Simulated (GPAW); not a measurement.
# Across a slab of VSe₂

VSe₂ (space group P3̄m1, No. 164), a = 3.346 Å and c = 6.816 Å. An unrelaxed 13.6 Å thick slab with its faces normal to [001] was run with PBE in GPAW. The curves are averages over planes parallel to the faces: above, the electron density less that of free spherical atoms; below, what this does to the electrostatic potential. Grey lines mark the atomic planes; the vacuum lies on both sides. The run is spin-polarised and started ferromagnetic.

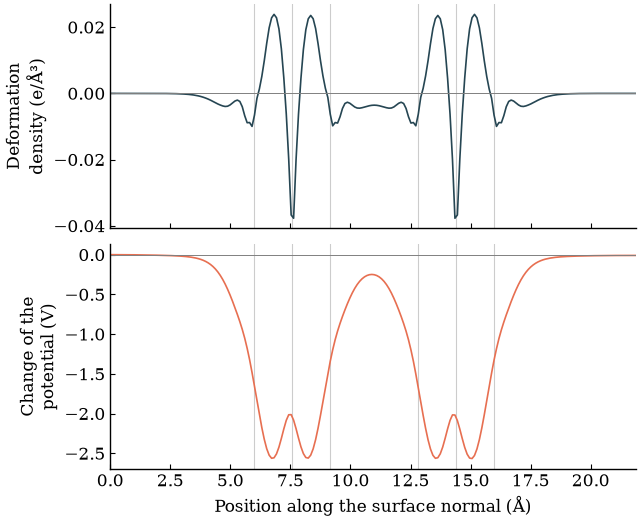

Averaged over the slab the potential changes by −1.37 V. Superposed free atoms alone have a mean inner potential of 16.20 V, so the slab comes to 14.83 V. The inner potential measures how far the electron clouds reach out, and bonding draws them in. An electron wave that passes through is shifted in phase by this potential, which is how electron holography measures it.

Unless a measurement is named, the values are calculated.

Measured cost of the runs behind these results (GPAW, PBE, spin-polarised, VSe2, cutoff 450 eV), all on 4 MPI ranks of Arm Neoverse V2, shared host:

| run | atoms | k-mesh | wall time |
| --- | --- | --- | --- |
| SCF and density | 3 | 7×7×3 | 10 s |
| slab of the crystal | – | 5×3×1 | 64 s |
